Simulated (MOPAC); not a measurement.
# NaNH2 (SMILES [NH2][Na]): AM1

Aim: the vertical ionisation energy of NaNH2 at AM1, from 2 runs. 

Program for the calculation: MOPAC 23.2.5.

4 further runs of the same task are left out: 4 set aside as unsound or not needed.

## Step 1: The system as given

NaNH2 has 4 atoms, charge 0, and is taken as a singlet. As SMILES, `[NH2][Na]`. The shape was relaxed beforehand at AM1.

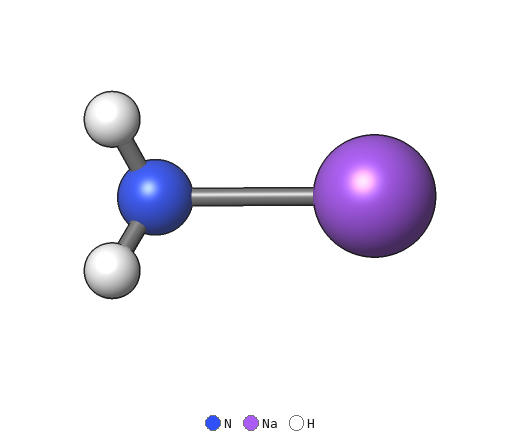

Viewed from a chosen angle; nitrogen blue, sodium purple, hydrogen white.

## Step 2: The harmonic vibrations at AM1

h2nna.mop

```
AM1 FORCE THERMO THREADS=1 AUX(PRECISION=6)
H2NNa

N -0.338853 1 0.139050 1 -0.057398 1
Na 1.723440 1 -0.240204 1 0.924401 1
H -0.967045 1 -0.622949 1 -0.027589 1
H -0.308924 1 0.471323 1 -0.987374 1
```

The run is started by

```sh
$ mopac h2nna.mop
```

h2nna.out, shortened:

```text
MOPAC v23.2.5
AM1 CALCULATION RESULTS
[...]
           Empirical Formula: H2 N Na  =     4 atoms
      MOLECULAR POINT GROUP   :   Cs
[...]
 DIPOLE           X         Y         Z       TOTAL
 POINT-CHG.     5.418     0.115     0.229     5.424
 HYBRID         1.368     0.335     0.669     1.559
 SUM            6.786     0.450     0.898     6.859
          GRADIENT NORM =   0.00148
[...]
          ZERO POINT ENERGY      14.694 KCAL/MOL
[...]
 FREQUENCY           376.62         N 1 -- H 4         +43.4% ( 76.6%)      0.1%
[...]
 FREQUENCY           569.81         N 1 -- Na2         +55.7% (124.6%)     99.7%
[...]
 FREQUENCY           579.51         N 1 -- H 3         +46.3% (114.3%)      4.3%
[...]
 FREQUENCY          1730.19         N 1 -- H 4         +47.9% ( 56.2%)      4.3%
[...]
 FREQUENCY          3486.00         N 1 -- H 4         +49.7% ( 72.0%)     96.9%
[...]
 FREQUENCY          3536.65         N 1 -- H 3         +49.9% ( 69.4%)     98.6%
[...]
   TEMP. (K)   PARTITION FUNCTION   H.O.F.    ENTHALPY  HEAT CAPACITY ENTROPY
                                   KCAL/MOL   CAL/MOLE    CAL/K/MOL  CAL/K/MOL
 298.00  VIB.     0.1358D+01                   428.4248     3.7232     2.0461
         ROT.     0.5147D+04                   888.2803     2.9808    19.9637
         INT.     0.6990D+04                  1316.7051     6.7040    22.0098
         TRA.     0.2356D+27                  1480.4672     4.9680    36.9099
         TOT.                       35.349    2797.1723    11.6720    58.9197
 200.00  VIB.     0.1107D+01                   130.3371     2.2398     0.8528
         ROT.     0.2830D+04                   596.1613     2.9808    18.7750
[...]
           FORCE CONSTANT IN CARTESIAN COORDINATES (Millidynes/A)
    ATOM   CHEMICAL       X               Y               Z
   NUMBER   SYMBOL  FORCE CONSTANT  FORCE CONSTANT  FORCE CONSTANT
      1       N        5.117402        7.320449        3.724710
      2      Na        1.802126        0.045525        0.019218
      3       H        1.632329        5.744858        0.448082
      4       H        1.632331        2.749066        3.443872
[...]
 * JOB ENDED NORMALLY *
[...]
```

It took 0.04 s on 1 thread of Arm Neoverse V1, shared host.

## Step 3: The doublet cation: a single-point energy at AM1

job.mop

```
AM1 DISP UHF CHARGE=1 1SCF THREADS=1 AUX(PRECISION=6)
H2NNa, AM1

N     -0.338853 1     0.139050 1    -0.057398 1
Na     1.723440 1    -0.240204 1     0.924401 1
H     -0.967045 1    -0.622949 1    -0.027589 1
H     -0.308924 1     0.471323 1    -0.987374 1
```

The run is started by

```sh
$ mopac job.mop
```

job.out, shortened:

```text
MOPAC v23.2.5
AM1 CALCULATION RESULTS
[...]
           Empirical Formula: H2 N Na  =     4 atoms
      MOLECULAR POINT GROUP   :   Cs
[...]
     SCF FIELD WAS ACHIEVED
[...]
                              SUM =        166.57282 KCAL/MOL = FINAL HEAT OF FORMATION
          TOTAL ENERGY            =       -233.57958 EV
          ELECTRONIC ENERGY       =       -387.52837 EV
          CORE-CORE REPULSION     =        153.94880 EV
          COSMO AREA              =        103.42 SQUARE ANGSTROMS
          COSMO VOLUME            =         94.49 CUBIC ANGSTROMS
          IONIZATION POTENTIAL    =         17.782849 EV
          ALPHA SOMO LUMO (EV)    =        -17.899 -4.587
          BETA  SOMO LUMO (EV)    =        -17.783 -5.155
          NO. OF ALPHA ELECTRONS  =          4
          NO. OF BETA  ELECTRONS  =          3
          MOLECULAR WEIGHT        =         39.0123         POINT GROUP:  Cs
[...]
                             CARTESIAN COORDINATES
   1    N       -0.338853000     0.139050000    -0.057398000
   2   Na        1.723440000    -0.240204000     0.924401000
   3    H       -0.967045000    -0.622949000    -0.027589000
   4    H       -0.308924000     0.471323000    -0.987374000
           Empirical Formula: H2 N Na  =     4 atoms
      MOLECULAR POINT GROUP   :   Cs
[...]
              NET ATOMIC CHARGES AND DIPOLE CONTRIBUTIONS
  ATOM NO.   TYPE          CHARGE      No. of ELECS.   s-Pop       p-Pop
    1          N          -0.129126        5.1291     1.64060     3.48852
    2         Na           0.783015        0.2170     0.06499     0.15200
    3          H           0.173054        0.8269     0.82695
    4          H           0.173057        0.8269     0.82694
 DIPOLE           X         Y         Z       TOTAL
 POINT-CHG.     1.496    -0.657     0.277     1.657
 HYBRID         0.240    -0.400    -0.291     0.550
 SUM            1.736    -1.057    -0.014     2.032
[...]
                    (S**2)  =    0.755468
[...]
 * JOB ENDED NORMALLY *
[...]
```

It took 0.02 s on 1 thread of Arm Neoverse V1, shared host.

## Step 4: Outcome

Level: AM1.

```
                                          quantity           value
                     run 2, AM1: heat of formation   35.3 kcal/mol
            run 2, AM1: lowest harmonic wavenumber        377 cm⁻¹
           run 2, AM1: highest harmonic wavenumber       3537 cm⁻¹
                     run 2, AM1: zero-point energy     61.5 kJ/mol
                      doublet cation: total energy     -8.58389 Eh
        doublet cation: HOMO energy (over α and β)       -17.78 eV
        doublet cation: LUMO energy (over α and β)        -5.16 eV
                 doublet cation: heat of formation  166.6 kcal/mol
                              doublet cation: ⟨S²⟩           0.755
vertical ionisation energy (to the doublet cation)        5.690 eV
```

In words: Removing an electron at fixed nuclei costs 5.69 eV (549 kJ/mol). All 6 modes (run 2, AM1) are real, so the shape is a minimum at this level.
